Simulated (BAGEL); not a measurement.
# CS (SMILES [C-]#[S+]) at CASPT2(10,8)/6-31G(d) (density fitting with qzvpp-jkfit, spherical functions)

Aim: the vertical ionisation energy of CS at CASPT2(10,8)/6-31G* (density fitting with qzvpp-jkfit, spherical functions), from 2 runs. 

The calculation is run with BAGEL 1.2.2.

3 further runs of the same task are left out: 1 that didn't finish, 2 set aside as unsound or not needed.

## Step 1: The system as given

The species is CS (2 atoms), meant as a singlet with charge 0. As SMILES, `[C-]#[S+]`. Geometry: the measured bond length.

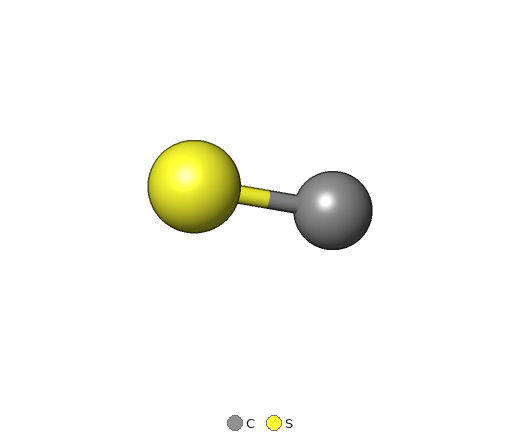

The structure, seen from a chosen angle (carbon grey, sulfur yellow).

## Step 2: The energy at CASPT2(10,8)/6-31G(d) (density fitting with qzvpp-jkfit, spherical functions)

job.json reads:

```json
{ "bagel" : [

{
  "title" : "molecule",
  "basis" : "6-31gs.json",
  "df_basis" : "qzvpp-jkfit",
  "angstrom" : true,
  "geometry" : [
    { "atom" : "C", "xyz" : [    0.000000,    0.000000,    0.000000 ] },
    { "atom" : "S", "xyz" : [    0.000000,    0.000000,    1.534941 ] }
  ]
},
{
  "title" : "hf"
},
{
  "title" : "casscf",
  "nstate" : 1,
  "nact" : 8,
  "nclosed" : 6,
  "maxiter" : 200,
  "natocc" : true
},
{
  "title" : "print",
  "file" : "orbitals.molden",
  "orbitals" : true
},
{
  "title" : "smith",
  "method" : "caspt2",
  "ms" : true,
  "xms" : true,
  "sssr" : true,
  "shift" : 0.0,
  "ncore" : 6
}

]}
```

The basis set 6-31G* is read from a file made from the Basis Set Exchange's data (not shown).

Launch:

```sh
BAGEL_NUM_THREADS=1 BAGEL job.json > job.out
```

The program printed:

```text
* using 1 threads per process

  ===============================================================
  ===============================================================

  *** Geometry ***

  { "atom" : "C", "xyz" : [      0.000000,      0.000000,      0.000000 ] },
  { "atom" : "S", "xyz" : [      0.000000,      0.000000,      2.900618 ] },

  Number of auxiliary basis functions:      203

  Since a DF basis is specified, we compute 2- and 3-index integrals:
    o Being stored without compression. Storage requirement is 0.002 GB

  Number of basis functions:       32
  Number of electrons      :       22

    * METHOD: MOLECULE                             0.03

  *** RHF ***

  === Nuclear Repulsion ===
    33.0963940792

      * DIIS with orbital gradients will be used.

  === RHF iteration (6-31gs.json) ===
      0       -435.28746598          0.00807931           0.00
      1       -435.29960507          0.00335789           0.00
      2       -435.30153333          0.00225457           0.00
      3       -435.30233945          0.00051582           0.00
      4       -435.30242885          0.00015367           0.00
      5       -435.30243606          0.00003216           0.00
      6       -435.30243630          0.00000535           0.00
      7       -435.30243631          0.00000106           0.00
      8       -435.30243631          0.00000016           0.00
      9       -435.30243631          0.00000007           0.00
     10       -435.30243631          0.00000001           0.00
    * SCF iteration converged.

    * Permanent dipole moment:
           (   -0.000000,    -0.000000,    -0.495970) a.u.

    * METHOD: HF                                   0.05

  ---------------------------
      CASSCF calculation
  ---------------------------

    * nstate   :      1
    * nclosed  :      6
    * nact     :      8
    * nvirt    :     18
  === CASSCF iteration (6-31gs.json) ===

    * Using the second-order algorithm

      0  0      -435.36920876     6.84e-03      0.02

      1  0      -435.40337063     2.28e-03      0.04

      2  0      -435.40710076     5.13e-04      0.04

      3  0      -435.40736137     1.82e-04      0.04

      4  0      -435.40739887     7.01e-05      0.04

      5  0      -435.40740476     2.83e-05      0.04

      6  0      -435.40740571     1.16e-05      0.04

      7  0      -435.40740586     4.84e-06      0.04

      8  0      -435.40740589     2.03e-06      0.04

      9  0      -435.40740589     8.57e-07      0.04

     10  0      -435.40740589     3.63e-07      0.04

     11  0      -435.40740589     1.55e-07      0.04

     12  0      -435.40740589     6.59e-08      0.04

     13  0      -435.40740589     2.81e-08      0.03

     14  0      -435.40740589     1.20e-08      0.03

     15  0      -435.40740589     5.11e-09      0.03

    * Second-order optimization converged. *

     guess   0:   closed 11111...             open ........

  === FCI iteration ===

      0  0      -435.29834338     7.11e-03      0.00
      1  0      -435.38879536     3.38e-03      0.00
      2  0      -435.40420283     1.38e-03      0.00
      3  0      -435.40708605     4.19e-04      0.00
      4  0      -435.40736692     1.56e-04      0.00
      5  0      -435.40740283     4.07e-05      0.00
      6  0      -435.40740562     1.26e-05      0.00
      7  0      -435.40740586     4.10e-06      0.00
      8  0      -435.40740589     1.32e-06      0.00
      9  0      -435.40740589     4.44e-07      0.00
     10  0      -435.40740589     1.32e-07      0.00
     11  0      -435.40740589     3.06e-08      0.00
     12  0      -435.40740589     9.15e-09      0.00
     13  0      -435.40740589     2.52e-09      0.00
     14  0      -435.40740589     7.36e-10      0.00
     15  0      -435.40740589     2.36e-10      0.00
     16  0 *    -435.40740589     6.07e-11      0.00

     * ci vector, state   0, <S^2> = -0.0000
       22222...     0.9567764555
       2222.2..    -0.1109613312
       222.2.2.    -0.1109613312
       222baba.    -0.0773342743
       222abab.    -0.0773342743
       222bbaa.    -0.0522388469
       222aabb.    -0.0522388469

    * METHOD: CASSCF                               0.62

    * METHOD: PRINT                                0.00

  === SMITH program ===

    * freezing 6 orbitals

    * Approximate memory requirement for SMITH calulation per MPI process:
      o Storage requirement for T-amplitude, lambda, and residual is 0.00 GB
      o Storage requirement for MO integrals is 0.00 GB
    * Calculating and saving rdm4f

    * Zeroth order energy : state  0       -6.0916319788

    * CASPT2 iteration is performed using redundant basis

      ---- iteration ----

        0    -0.14142032     0.00825365      0.10
        1    -0.14210859     0.00071572      0.11
        2    -0.14211625     0.00007391      0.10
        3    -0.14211633     0.00000846      0.10
        4    -0.14211633     0.00000108      0.10
        5    -0.14211633     0.00000012      0.10

      -------------------

    * CASPT2 energy : state  0     -435.5495222251
        reference weight              0.9494978732

    * METHOD: SMITH                                1.46

  ===============================================================
```

Run time: 2.3 s. Hardware: 1 thread of Arm Neoverse V2, shared host; peak memory 0.2 GiB.

## Step 3: The doublet cation, same level

caspt2.json reads:

```json
{ "bagel": [

{
  "title": "molecule",
  "basis": "6-31gs.json",
  "df_basis": "qzvpp-jkfit",
  "angstrom": "true",
  "geometry": [
    { "atom": "C", "xyz": [    0.000000,    0.000000,    0.000000 ] },
    { "atom": "S", "xyz": [    0.000000,    0.000000,    1.534941 ] }
  ]
},
{ "title": "hf", "charge": 2 },
{ "title": "casscf", "nstate": 1, "nact": 8, "nclosed": 6, "charge": 1, "nspin": 1, "maxiter": 200, "natocc": "true" },
{ "title": "print", "file": "orbitals.molden", "orbitals": "true" },
{ "title": "smith", "method": "caspt2", "ms": "true", "xms": "true", "sssr": "true", "shift": 0.0, "ncore": 6 }

]}
```

The basis set 6-31G* is read from a file made from the Basis Set Exchange's data (not shown).

Launch:

```sh
BAGEL_NUM_THREADS=1 BAGEL caspt2.json > caspt2.out
```

The program printed:

```text
* using 1 threads per process

  ===============================================================
  ===============================================================

  *** Geometry ***

  { "atom" : "C", "xyz" : [      0.000000,      0.000000,      0.000000 ] },
  { "atom" : "S", "xyz" : [      0.000000,      0.000000,      2.900618 ] },

  Number of auxiliary basis functions:      203

  Since a DF basis is specified, we compute 2- and 3-index integrals:
    o Being stored without compression. Storage requirement is 0.002 GB

  Number of basis functions:       32
  Number of electrons      :       22

    * METHOD: MOLECULE                             0.03

  *** RHF ***

  === Nuclear Repulsion ===
    33.0963940792

      * DIIS with orbital gradients will be used.

  === RHF iteration (6-31gs.json) ===
      0       -433.92804099          0.03065019           0.00
      1       -433.99041330          0.02893259           0.00
      2       -434.05518436          0.00846963           0.00
      3       -434.06319989          0.00240782           0.00
      4       -434.06547294          0.00125877           0.00
      5       -434.06630298          0.00036644           0.00
      6       -434.06633686          0.00007243           0.00
      7       -434.06633765          0.00000671           0.00
      8       -434.06633766          0.00000061           0.00
      9       -434.06633766          0.00000013           0.00
     10       -434.06633766          0.00000003           0.00
     11       -434.06633766          0.00000001           0.00
    * SCF iteration converged.

    * Permanent dipole moment:
           (   -0.000000,    -0.000000,     1.034537) a.u.

    * METHOD: HF                                   0.06

  ---------------------------
      CASSCF calculation
  ---------------------------

    * nstate   :      1
    * nclosed  :      6
    * nact     :      8
    * nvirt    :     18
  === CASSCF iteration (6-31gs.json) ===

    * Using the second-order algorithm

      0  0      -435.00330065     2.22e-02      0.04

      1  0      -435.03979470     2.35e-03      0.05

      2  0      -435.04355233     5.61e-04      0.05

      3  0      -435.04384584     2.14e-04      0.05

      4  0      -435.04390132     9.42e-05      0.05

      5  0      -435.04391217     4.17e-05      0.05

      6  0      -435.04391425     1.83e-05      0.05

      7  0      -435.04391464     7.98e-06      0.05

      8  0      -435.04391471     3.47e-06      0.05

      9  0      -435.04391473     1.50e-06      0.05

     10  0      -435.04391473     6.50e-07      0.05

     11  0      -435.04391473     2.81e-07      0.05

     12  0      -435.04391473     1.22e-07      0.05

     13  0      -435.04391473     5.26e-08      0.05

     14  0      -435.04391473     2.27e-08      0.05

     15  0      -435.04391473     9.83e-09      0.05

    * Second-order optimization converged. *

     guess   0:   closed 1111....             open ....1...

  === FCI iteration ===

      0  0      -434.89956842     7.01e-03      0.00
      1  0      -435.01381645     3.43e-03      0.00
      2  0      -435.03605190     1.68e-03      0.00
      3  0      -435.04205270     7.81e-04      0.00
      4  0      -435.04358605     3.80e-04      0.00
      5  0      -435.04383729     1.98e-04      0.00
      6  0      -435.04390270     7.60e-05      0.00
      7  0      -435.04391278     2.75e-05      0.00
      8  0      -435.04391434     9.95e-06      0.00
      9  0      -435.04391463     5.20e-06      0.00
     10  0      -435.04391470     3.11e-06      0.00
     11  0      -435.04391473     1.28e-06      0.00
     12  0      -435.04391473     5.46e-07      0.00
     13  0      -435.04391473     2.01e-07      0.00
     14  0      -435.04391473     6.92e-08      0.00
     15  0      -435.04391473     3.00e-08      0.00
     16  0      -435.04391473     9.75e-09      0.00
     17  0      -435.04391473     3.50e-09      0.00
     18  0      -435.04391473     1.07e-09      0.00
     19  0      -435.04391473     3.54e-10      0.00
    ** throwing out 1 trial vectors **
     20  0      -435.04391473     1.20e-10      0.00
    ** throwing out 1 trial vectors **
     21  0 *    -435.04391473     4.00e-11      0.00

     * ci vector, state   0, <S^2> = 0.7500
       2222a...    -0.9231344891
       222.a2..    -0.1480462989
       22.2a.2.    -0.1480462989
       22a2b.a.    -0.1083701230
       222aba..     0.1083701230
       22baaba.     0.0882951361
       22abaab.     0.0882951361
       22b2a.a.    -0.0628264803
       222baa..     0.0628264803
       2ab22.a.    -0.0570391092
       2a2b2a..     0.0570391092

    * METHOD: CASSCF                               0.83

    * METHOD: PRINT                                0.00

  === SMITH program ===

    * freezing 6 orbitals

    * Approximate memory requirement for SMITH calulation per MPI process:
      o Storage requirement for T-amplitude, lambda, and residual is 0.00 GB
      o Storage requirement for MO integrals is 0.00 GB
    * Calculating and saving rdm4f

    * Zeroth order energy : state  0       -8.1204493925

    * CASPT2 iteration is performed using redundant basis

      ---- iteration ----

        0    -0.11652294     0.00685164      0.10
        1    -0.11705442     0.00055890      0.10
        2    -0.11705938     0.00004963      0.10
        3    -0.11705942     0.00000498      0.10
        4    -0.11705942     0.00000055      0.10

      -------------------

    * CASPT2 energy : state  0     -435.1609741528
        reference weight              0.9565721748

    * METHOD: SMITH                                1.45

  ===============================================================
```

Run time: 2.5 s. Hardware: 1 thread of Arm Neoverse V2, shared host; peak memory 0.24 GiB.

## Step 4: Outcome

Level: CASPT2(10,8)/6-31G* (density fitting with qzvpp-jkfit, spherical functions), 6 core orbitals frozen.

| quantity | value |
| --- | --- |
| singlet CS: total energy | -435.54952 Eh |
| doublet cation: total energy | -435.16097 Eh |
| vertical ionisation energy (to the doublet cation) | 10.573 eV |

**Reading.** Removing an electron at fixed nuclei costs 10.57 eV (1020 kJ/mol).
